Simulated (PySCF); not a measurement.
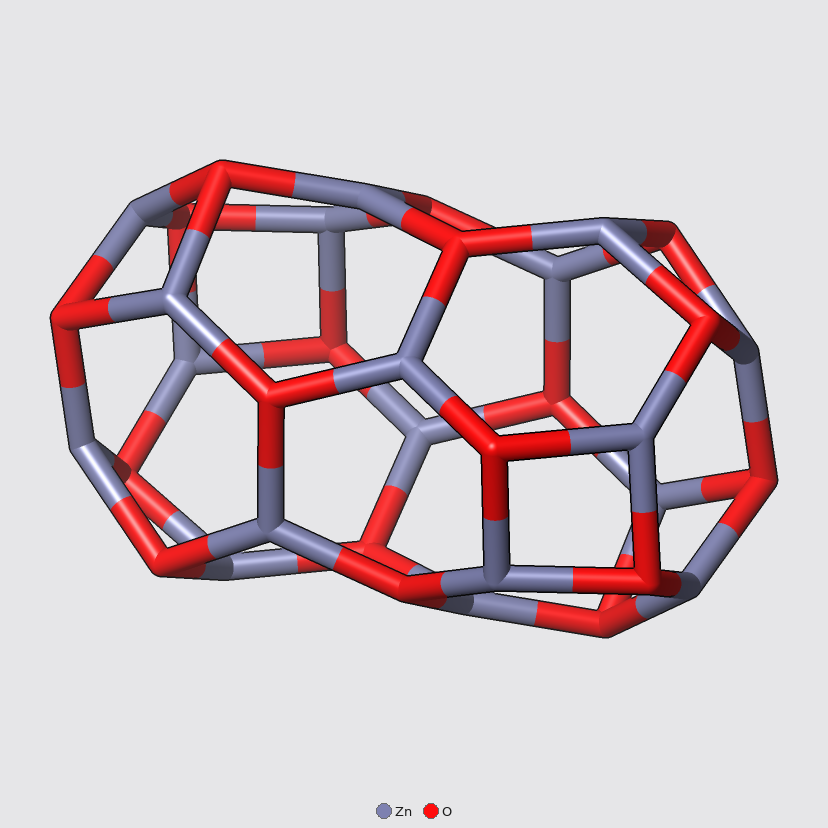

Computed geometry: GFN2-xTB optimisation. No frequency run is at hand to confirm it as a minimum. Method: PBE/def2-SVP, gas phase (PySCF 2.14.0). Excitations: vertical, linear response.

Computed properties:

The species is Zn18O18.
- HOMO energy (Kohn–Sham orbital): −5.41 eV
- LUMO energy (Kohn–Sham orbital): −3.08 eV
- HOMO–LUMO gap: 2.33 eV
- mean static polarisability: 348.4 bohr³
- lowest vertical singlet excitation: 2.36 eV
- its oscillator strength: 0.000

The geometry is semi-empirical. Around Zn such bond lengths and angles can be off by a tenth of an ångström or more and by several degrees, and values that hang on the shape move with them.

The TDDFT PBE/def2-SVP run behind this (36 atoms in its input) took 2.4 min on 4 threads of Arm Neoverse V1, with a peak memory of 3.3 GiB. The host was shared, so the time is rough.
